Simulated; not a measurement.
# TiO2: geometry relaxation

System: TiO2 (P4₂/mnm, 6 atoms in the cell).
Method: DFT PBE, scalar-relativistic, plane waves, PAW, no spin polarisation.

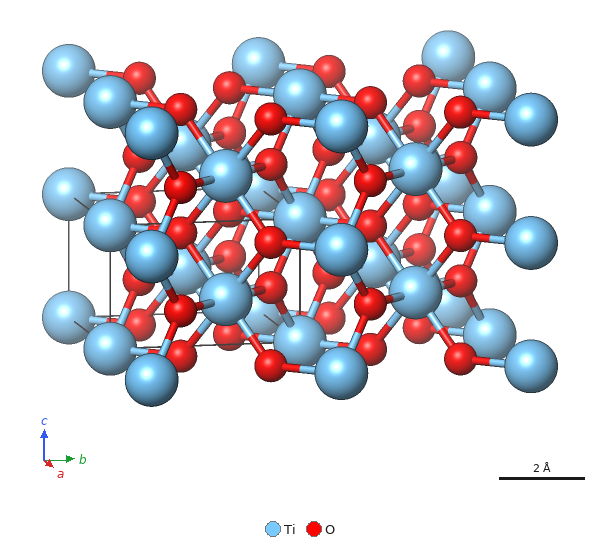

The input geometry (ball-and-stick view of the cell of the calculation, repeated 2 × 2 × 2, seen slightly off an axis). An atom can appear more than once, as a periodic image. Near neighbours in the periodic cell (some may lie outside the picture): Ti has 6 O at 1.95 to 1.98 Å; O has 3 Ti at 1.95 to 1.98 Å.

**The input**
```yaml
crystal:
  lattice:
    - [4.594227901, 0.0, 0.0]
    - [0.0, 4.594227901, 0.0]
    - [0.0, 0.0, 2.9587059786]
  atoms:
    - { symbol: Ti, position: [0.0, 0.0, 0.0] }
    - { symbol: Ti, position: [0.5, 0.5, 0.5] }
    - { symbol: O, position: [0.30496, 0.30496, 0.0] }
    - { symbol: O, position: [0.80496, 0.19504, 0.5] }
    - { symbol: O, position: [0.19504, 0.80496, 0.5] }
    - { symbol: O, position: [0.69504, 0.69504, 0.0] }
basis:
  ecutwfc: 420
  ecutrho_ratio: 4
kpoints:
  mp_grid: { grid: [6, 6, 8] }
hamiltonian:
  xc: pbe
scf:
  occupations: { method: gaussian, width: 0.05 }
output:
  forces: true
  stress: true
  eigenvalues: true
relax:
  f_tol: 0.015
  max_steps: 40
  cell: { stress_tol: 0.15, fix: [volume] }
```

Run as:
```bash
dft run input.yaml --threads 4 --pin off --max-ram 8192MiB --backend cpu --events-out ev --progress --plain --runs-dir out
```

**Log**
```
Engine: dft, aarch64-unknown-linux-gnu
Pseudopotentials: kind: paw
Pseudopotential: Ti, paw, valence charge 12, recommended cutoff 420 eV (normal), Ti.paw
Pseudopotential: O, paw, valence charge 6, recommended cutoff 420 eV (normal), O.paw
Functional definition: PBE
  parameter kappa = 0.804
  parameter beta = 0.06672455060314922
  exchange = pbe_x(kappa = kappa, mu = beta*pi^2/3)
  correlation = pbe_c(beta = beta)
Crystal: 6 atoms, lattice volume = 62.449 Å³
Basis set: ecut = 420 eV, 1217 PW (Γ), exchange–correlation on 64×64×40 points (8 copies of the dense FFT grid, shifted against one another)
Bands: 30, of which v1, the nominal top of the filled ones, is band 24 counted from 1 (23 counted from 0)
Symmetry: 16 space group operations
Space group: P42/mnm (ITA 136), of the structure as read, at distance tolerance 4.0e-5 Å
k-points: 50 of 288
Non-local potential: Ti, projectors of the file, l = 0: 3, l = 1: 2, l = 2: 3, l = 3: 1
Non-local potential: O, projectors of the file, l = 0: 2, l = 1: 2, l = 2: 1
PAW form: soft (Blöchl's): semilocal exchange-correlation on the pseudo side does not see the compensation charge
PAW one-centre angular grid: Ti, 590 points (default); XC on 64 Gauss nodes
PAW one-centre angular grid: O, 110 points (default); XC on 64 Gauss nodes
Initial density: superposition of atomic densities (neutral atoms: chi_scale 0, normalization atom), corrected by the library's trained network
Initial wavefunctions: pseudopotential atomic-orbital guess
Functional: x = pbe(κ = 0.804, μ = 0.2195149727645171), c = pbe(β = 0.06672455060314922)
SCF iter   1: F=—  HF=-7277.280647 eV  |F-HF|=—  |Δ(HF+E_count)|=         —  Δρ=2.15e-3  dr2=1.75e-3  ethr=1.77e-3  ⟨swp⟩=5.0  Hψ=6010  notcnv=0
preconditioner: auto → Resta (q_TF=auto, 2.611 Å⁻¹)  ε∞=9.0  [insulator: Δε(μ)=1.874 eV  Ē_g=9.422 eV  σ=0.050 eV  W_gap=1.00  n_scr=18 (ndim 8)  ℏωp=26.6 eV  f_vac=0.018  D(μ)=0.00/eV (n_scr^D=0)  ε∞_Penn≈9.0]
SCF iter   2: F=—  HF=-7277.281373 eV  |F-HF|=—  |Δ(HF+E_count)|=   7.26e-4  Δρ=1.29e-3  dr2=5.40e-4  ethr=3.64e-6  ⟨swp⟩=2.5  Hψ=2939  notcnv=0
SCF iter   3: F=—  HF=-7277.281622 eV  |F-HF|=—  |Δ(HF+E_count)|=   2.49e-4  Δρ=6.39e-4  dr2=1.48e-4  ethr=1.12e-6  ⟨swp⟩=2.1  Hψ=2073  notcnv=0
SCF iter   4: F=—  HF=-7277.281769 eV  |F-HF|=—  |Δ(HF+E_count)|=   1.47e-4  Δρ=1.70e-4  dr2=1.54e-5  ethr=3.09e-7  ⟨swp⟩=2.3  Hψ=2239  notcnv=0
SCF iter   5: F=—  HF=-7277.281760 eV  |F-HF|=—  |Δ(HF+E_count)|=   9.25e-6  Δρ=3.43e-5  dr2=8.10e-7  ethr=3.21e-8  ⟨swp⟩=2.0  Hψ=2048  notcnv=0
SCF iter   6: F=-7277.281760 eV  HF=-7277.281760 eV  |F-HF|=5.13e-8  |Δ(HF+E_count)|=   2.72e-7  Δρ=9.39e-6  dr2=6.87e-8  ethr=2.08e-10  ⟨swp⟩=6.0  Hψ=6399  notcnv=0
SCF 1 converged in 6 iterations: F = -7277.281760 eV  dr2 = 6.87e-8
  greatest PAW one-centre occupation: 0.999 electrons in one spin orbital (limit 2), on the Ti atom at site 1 (counted from 0), in its partial waves of l = 0
relax step   1: F+E_penalty+E_count = -7277.28176032 eV  Δ(F+E_penalty+E_count) = +0.000e0 eV  max|allowed force component| = 6.537e-2 eV/Å  Δτ_max = 0.0000 Å  P = +5.054 GPa  Ω = 62.449 Å³  fix = [volume]  reactions: volume +5.054 GPa  (6 SCF iters, dr2 threshold 1.00e-7 eV, accepted)
Initial density: handed on by an earlier stage of this run
Initial wavefunctions: those handed on with the density
iter 1 solved again at ethr=2.42e-7 eV; its pass at ethr=3.10e-3 eV (dr2=1.16e-4 eV) is discarded
SCF iter   1: F=—  HF=-7277.282847 eV  |F-HF|=—  |Δ(HF+E_count)|=         —  Δρ=5.51e-4  dr2=9.81e-5  ethr=2.42e-7  ⟨swp⟩=2.9  Hψ=8589  notcnv=0
preconditioner: auto → Resta (q_TF=auto, 2.611 Å⁻¹)  ε∞=8.9  [insulator: Δε(μ)=1.873 eV  Ē_g=9.436 eV  σ=0.050 eV  W_gap=1.00  n_scr=18 (ndim 8)  ℏωp=26.6 eV  f_vac=0.018  D(μ)=0.00/eV (n_scr^D=0)  ε∞_Penn≈8.9]
SCF iter   2: F=—  HF=-7277.282850 eV  |F-HF|=—  |Δ(HF+E_count)|=   2.63e-6  Δρ=3.23e-4  dr2=3.29e-5  ethr=2.04e-7  ⟨swp⟩=2.1  Hψ=2071  notcnv=0
SCF iter   3: F=—  HF=-7277.282854 eV  |F-HF|=—  |Δ(HF+E_count)|=   3.91e-6  Δρ=1.85e-4  dr2=1.29e-5  ethr=6.85e-8  ⟨swp⟩=2.2  Hψ=2094  notcnv=0
SCF iter   4: F=-7277.282857 eV  HF=-7277.282857 eV  |F-HF|=1.31e-7  |Δ(HF+E_count)|=   3.05e-6  Δρ=3.14e-5  dr2=2.83e-7  ethr=1.25e-9  ⟨swp⟩=3.0  Hψ=5963  notcnv=0
SCF 2 converged in 4 iterations: F = -7277.282857 eV  dr2 = 2.83e-7
relax step   2: F+E_penalty+E_count = -7277.28285679 eV  Δ(F+E_penalty+E_count) = -1.096e-3 eV  max|allowed force component| = 3.728e-3 eV/Å  Δτ_max = 0.0045 Å  P = +5.049 GPa  Ω = 62.449 Å³  energy of the carried Pulay correction = -4.796e-17 eV  fix = [volume]  reactions: volume +5.049 GPa  (4 SCF iters, dr2 threshold 6.00e-7 eV, accepted)
iter 1 solved again at ethr=2.16e-8 eV; its pass at ethr=3.10e-3 eV (dr2=1.04e-5 eV) is discarded
SCF iter   1: F=—  HF=-7277.282971 eV  |F-HF|=—  |Δ(HF+E_count)|=         —  Δρ=1.66e-4  dr2=1.27e-5  ethr=2.16e-8  ⟨swp⟩=3.0  Hψ=8288  notcnv=0
preconditioner: auto → Resta (q_TF=auto, 2.611 Å⁻¹)  ε∞=8.9  [insulator: Δε(μ)=1.878 eV  Ē_g=9.438 eV  σ=0.050 eV  W_gap=1.00  n_scr=18 (ndim 8)  ℏωp=26.6 eV  f_vac=0.018  D(μ)=0.00/eV (n_scr^D=0)  ε∞_Penn≈8.9]
SCF iter   2: F=—  HF=-7277.282964 eV  |F-HF|=—  |Δ(HF+E_count)|=   6.78e-6  Δρ=9.05e-5  dr2=3.24e-6  ethr=2.16e-8  ⟨swp⟩=2.4  Hψ=2311  notcnv=0
SCF iter   3: F=—  HF=-7277.282964 eV  |F-HF|=—  |Δ(HF+E_count)|=   5.44e-7  Δρ=4.74e-5  dr2=1.22e-6  ethr=6.76e-9  ⟨swp⟩=2.1  Hψ=2225  notcnv=0
SCF iter   4: F=-7277.282963 eV  HF=-7277.282963 eV  |F-HF|=6.19e-9  |Δ(HF+E_count)|=   2.18e-7  Δρ=9.44e-6  dr2=3.40e-8  ethr=6.76e-10  ⟨swp⟩=2.8  Hψ=5567  notcnv=0
SCF 3 converged in 4 iterations: F = -7277.282963 eV  dr2 = 3.40e-8
relax step   3: F+E_penalty+E_count = -7277.28296337 eV  Δ(F+E_penalty+E_count) = -1.066e-4 eV  max|allowed force component| = 9.021e-3 eV/Å  Δτ_max = 0.0004 Å  P = +5.015 GPa  Ω = 62.449 Å³  fix = [volume]  reactions: volume +5.015 GPa  (4 SCF iters, dr2 threshold 3.24e-7 eV, accepted)
Initial wavefunctions: pseudopotential atomic-orbital guess (no wavefunctions were taken with the density)
iter 1 solved again at ethr=1.08e-8 eV; its pass at ethr=3.10e-3 eV (dr2=5.19e-6 eV) is discarded
SCF iter   1: F=—  HF=-7277.283051 eV  |F-HF|=—  |Δ(HF+E_count)|=         —  Δρ=2.92e-5  dr2=9.01e-8  ethr=1.08e-8  ⟨swp⟩=3.0  Hψ=10085  notcnv=0
preconditioner: auto → Resta (q_TF=auto, 2.611 Å⁻¹)  ε∞=8.9  [insulator: Δε(μ)=1.877 eV  Ē_g=9.437 eV  σ=0.050 eV  W_gap=1.00  n_scr=18 (ndim 8)  ℏωp=26.6 eV  f_vac=0.018  D(μ)=0.00/eV (n_scr^D=0)  ε∞_Penn≈8.9]
SCF iter   2: F=—  HF=-7277.283046 eV  |F-HF|=—  |Δ(HF+E_count)|=   4.83e-6  Δρ=1.46e-5  dr2=2.68e-8  ethr=1.88e-10  ⟨swp⟩=2.0  Hψ=2693  notcnv=0
SCF iter   3: F=—  HF=-7277.283046 eV  |F-HF|=—  |Δ(HF+E_count)|=   5.94e-8  Δρ=2.20e-6  dr2=2.05e-9  ethr=5.58e-11  ⟨swp⟩=2.3  Hψ=2302  notcnv=0
SCF iter   4: F=—  HF=-7277.283046 eV  |F-HF|=—  |Δ(HF+E_count)|=  8.19e-10  Δρ=1.32e-6  dr2=1.07e-9  ethr=1.12e-12  ⟨swp⟩=4.9  Hψ=5303  notcnv=0
SCF iter   5: F=-7277.283046 eV  HF=-7277.283046 eV  |F-HF|=1.15e-10  |Δ(HF+E_count)|=  5.91e-11  Δρ=7.95e-7  dr2=3.29e-10  ethr=1.12e-12  ⟨swp⟩=2.7  Hψ=5579  notcnv=0
SCF 4 converged in 5 iterations: F = -7277.283046 eV  dr2 = 3.29e-10
relax step   4: F+E_penalty+E_count = -7277.28304618 eV  Δ(F+E_penalty+E_count) = -8.282e-5 eV  max|allowed force component| = 8.972e-3 eV/Å  Δτ_max = 0.0000 Å  P = +5.016 GPa  Ω = 62.449 Å³  fix = [volume]  reactions: volume +5.016 GPa  stress off target by 6.90e-2 GPa on what of the cell is left free  SCF on the basis re-selected at this cell (its energy is not comparable with the rows above)  (5 SCF iters)
```

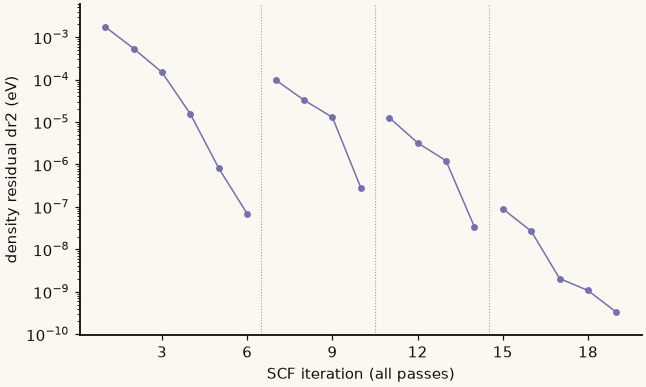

Convergence of the self-consistent field: density residual dr2 against the SCF iteration. The dotted lines part the SCF passes of the relaxation: geometry steps, rejected trials and re-solves on a re-selected basis. The passes take 6, 4, 4 and 5 iterations.

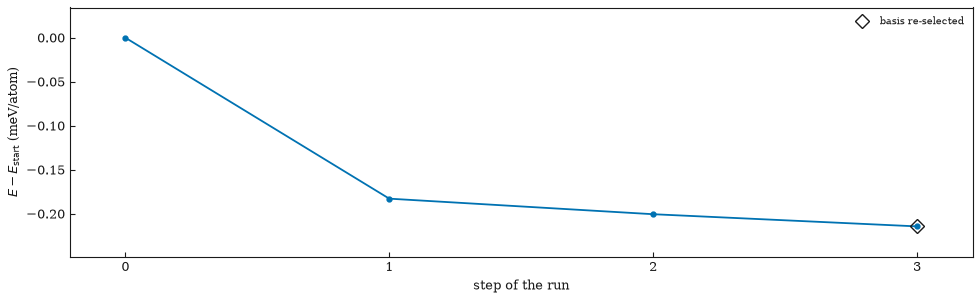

Progress of the relaxation, step by step (the first geometry is step 0 here and step 1 in the log). The energy falls by 0.2 meV per atom in 2 geometry steps. The largest force component goes from 0.065 to 0.009 eV/Å. The pressure goes from 5.05 to 5.02 GPa. The largest moves relative to the cell, 0.004 Å, are those of O3, O4, O5 and O6. Ti stays in place. The space group stays P4_2/mnm (No. 136). A last SCF at the same geometry on a re-selected plane-wave basis shifts the energy by next to nothing (0.0 meV per atom). (Atoms are counted from 1 in the order of the input.)

```
basis re-selected at this cell: Δ(F+E_penalty+E_count) = -8.282e-5 eV, ΔP = +0.001 GPa vs the last step (what re-selecting the basis moved, of the pressure what is left beyond the Pulay correction that the steps carried, after the strain that the cell walked since its last selection, with what the two solves' SCF thresholds leave and, on support functions, any second-order correction that the steps lacked; it is no measure of the basis error at this ecutwfc). This SCF's stress stands 6.90e-2 GPa from its target on what of the cell is left free (relax.cell.stress_tol is 1.50e-1 GPa) and its largest allowed force component is 8.97e-3 eV/Å (relax.f_tol is 1.50e-2 eV/Å): within both
SCF converged after 5 iterations
Free energy (F): -7277.283046 eV
Harris-Foulkes:  -7277.283046 eV  (|F-HF|=1.15e-10)
Internal energy: -7277.283046 eV  (E = F + TS)
E sigma→0 (E₀):  -7277.283046 eV
Fermi energy:    10.066518 eV
--- Per-component energies (eV) ---
  E_band       = -391.294146
  E_kinetic    = 1247.303124
  E_local      = -3086.948053  (includes V_loc(G=0)·N_el)
  E_nonlocal   = 196.429987
  E_hartree    = 1175.903940
  E_xc         = -492.889339
  E_vxc        = -624.257213  (∫ρ·V_xc dr)
  E_paw        = -2721.963176  (= ΣΔE_a)
  E_vpaw       = -475.639955  (= ΣTr[D̂ρ^β])
  E_aug_tail   = 0.010111  (compensation charges beyond the density's cutoff)
  E_ewald      = -3595.129640
  E_smearing   = -0.000000  (= −TS)
  E_closure    = -0.000000  (closes the sum)
  Σ components = -7277.283046   (vs F -7277.283046, Δ=0.00e0)
--- Forces (eV/Å), atoms counted from 1 ---
  atom   1  Ti     0.00000000    -0.00000000     0.00000000
  atom   2  Ti     0.00000000    -0.00000000     0.00000000
  atom   3  O     -0.00897191    -0.00897191     0.00000000
  atom   4  O     -0.00897191     0.00897191     0.00000000
  atom   5  O      0.00897191    -0.00897191     0.00000000
  atom   6  O      0.00897191     0.00897191     0.00000000
  max |Σ_I F_I| component: 1.73e-18 eV/Å
--- Stress (GPa, compression-positive) ---
        4.981394      -0.000000       0.000000
       -0.000000       4.981394       0.000000
        0.000000       0.000000       5.084861
  P = ⅓ Tr σ = 5.0159 GPa (50.159 kbar)
--- Band table (eV; the first three rows and the last of 50) ---
  k-point 0: bands = ["-47.7295", "-47.7125", "-24.0494", "-24.0494", "-23.8836", "-23.8836", "-23.8411", "-23.8067", "-9.0759", "-7.9070", "-7.1715", "-7.1715", "3.3681", "3.7829", "4.2126", "5.3243", "5.3243", "6.5731", "6.5731", "7.1701", "8.4370", "8.6776", "8.6776", "9.1281", "11.0049", "11.2910", "11.5513", "11.6484", "11.6484", "13.5317"]
  k-point 1: bands = ["-47.7227", "-47.7070", "-24.0319", "-24.0319", "-23.9088", "-23.8804", "-23.8804", "-23.8780", "-8.9131", "-7.8148", "-7.2480", "-7.2480", "3.5950", "3.9539", "4.3927", "5.1503", "5.1503", "6.7090", "6.8868", "6.8868", "7.8121", "8.3694", "8.3694", "9.0508", "11.3748", "11.4374", "11.4523", "11.8434", "11.8434", "13.5944"]
  k-point 2: bands = ["-47.7062", "-47.6941", "-24.0688", "-24.0468", "-23.9874", "-23.9874", "-23.8745", "-23.8745", "-8.4923", "-7.6145", "-7.4320", "-7.4320", "4.1713", "4.3662", "4.9188", "5.0269", "5.0269", "5.8150", "6.6802", "7.3559", "7.3559", "7.6413", "7.6413", "8.6677", "11.3721", "11.6876", "11.9770", "12.2713", "12.2713", "13.2341"]
  k-point 49: bands = ["-47.6791", "-47.6791", "-24.2819", "-24.2819", "-23.9077", "-23.9077", "-23.8860", "-23.8860", "-7.7814", "-7.7814", "-7.4901", "-7.4901", "4.4159", "4.4159", "4.5715", "4.5715", "5.6040", "5.6040", "6.3823", "6.3823", "7.8450", "7.8450", "8.4570", "8.4570", "11.7413", "11.7413", "12.3467", "12.3467", "12.3833", "12.3833"]
--- Relaxed structure (3 steps of the walk, 3 accepted, 1 SCFs on fresh bases) ---
  F+E_penalty+E_count = -7277.28304618 eV   max|allowed force component| = 8.972e-3 eV/Å   (the final SCF, on the basis selected at the relaxed cell)
  cell:  # Å, volume = 62.4492 Å³
    - [4.600162275644658, -5.57550320161043e-35, 0.0]
    - [-5.57550320161043e-35, 4.600162275644658, 0.0]
    - [0.0, 0.0, 2.95107722838706]
  atoms:
    - { symbol: Ti, position: [3.539883727523113e-20, -1.9666020708461612e-21, 0.0] }
    - { symbol: Ti, position: [0.5, 0.5, 0.5] }
    - { symbol: O, position: [0.30433888307469115, 0.30433888307469115, 0.0] }
    - { symbol: O, position: [0.8043388830746911, 0.19566111692530888, 0.5] }
    - { symbol: O, position: [0.19566111692530888, 0.8043388830746911, 0.5] }
    - { symbol: O, position: [0.6956611169253089, 0.6956611169253089, 0.0] }
```

**Trajectory as extended XYZ (Å, eV, eV/Å), 4 frames, from step=1 to step=4**
```
6
Lattice="4.5942 0.0000 0.0000 0.0000 4.5942 0.0000 0.0000 0.0000 2.9587" Properties=species:S:1:pos:R:3:forces:R:3 step=1 energy=-7277.28176 pressure_GPa=5.05
Ti    0.0000    0.0000    0.0000    0.0000   0.0000   0.0000
Ti    2.2971    2.2971    1.4794    0.0000   0.0000   0.0000
O     1.4011    1.4011    0.0000   -0.0654  -0.0654   0.0000
O     3.6982    0.8961    1.4794   -0.0654   0.0654   0.0000
O     0.8961    3.6982    1.4794    0.0654  -0.0654   0.0000
O     3.1932    3.1932    0.0000    0.0654   0.0654   0.0000
6
Lattice="4.6022 0.0000 0.0000 0.0000 4.6022 0.0000 0.0000 0.0000 2.9485" Properties=species:S:1:pos:R:3:forces:R:3 step=2 energy=-7277.28286 pressure_GPa=5.05
Ti    0.0000    0.0000    0.0000    0.0000   0.0000   0.0000
Ti    2.3011    2.3011    1.4742    0.0000   0.0000   0.0000
O     1.4003    1.4003    0.0000   -0.0037  -0.0037   0.0000
O     3.7014    0.9008    1.4742   -0.0037   0.0037   0.0000
O     0.9008    3.7014    1.4742    0.0037  -0.0037   0.0000
O     3.2019    3.2019    0.0000    0.0037   0.0037   0.0000
6
Lattice="4.6002 0.0000 0.0000 0.0000 4.6002 0.0000 0.0000 0.0000 2.9511" Properties=species:S:1:pos:R:3:forces:R:3 step=3 energy=-7277.28296 pressure_GPa=5.01
Ti    0.0000    0.0000    0.0000    0.0000   0.0000   0.0000
Ti    2.3001    2.3001    1.4755    0.0000   0.0000   0.0000
O     1.4000    1.4000    0.0000   -0.0090  -0.0090   0.0000
O     3.7001    0.9001    1.4755   -0.0090   0.0090   0.0000
O     0.9001    3.7001    1.4755    0.0090  -0.0090   0.0000
O     3.2002    3.2002    0.0000    0.0090   0.0090   0.0000
6
Lattice="4.6002 0.0000 0.0000 0.0000 4.6002 0.0000 0.0000 0.0000 2.9511" Properties=species:S:1:pos:R:3:forces:R:3 step=4 energy=-7277.28305 pressure_GPa=5.02
Ti    0.0000    0.0000    0.0000    0.0000   0.0000   0.0000
Ti    2.3001    2.3001    1.4755    0.0000   0.0000   0.0000
O     1.4000    1.4000    0.0000   -0.0090  -0.0090   0.0000
O     3.7001    0.9001    1.4755   -0.0090   0.0090   0.0000
O     0.9001    3.7001    1.4755    0.0090  -0.0090   0.0000
O     3.2002    3.2002    0.0000    0.0090   0.0090   0.0000
```

**Results in brief**

```csv
quantity,value
outcome,converged
space group (tolerance 0.01 Å),P4₂/mnm (136)
electrons treated,48
free energy,−7277.2830 eV
Fermi energy,10.067 eV
gap on the k-point mesh,1.88 eV
pressure,5.02 GPa
final volume,62.45 Å³
largest force (length of the vector) at the end,0.013 eV/Å
final cell,"a = 4.600 Å, b = 4.600 Å, c = 2.951 Å, α = 90.00°, β = 90.00°, γ = 90.00°"
hardware,"4 threads of Arm Neoverse V2, 24 GiB of memory available, shared host"
wall time,5.6 s (CPU time 21 s)
peak memory,0.41 GiB
```

The cell is under a pressure of 5.0 GPa at this level, so it is not at its equilibrium volume.
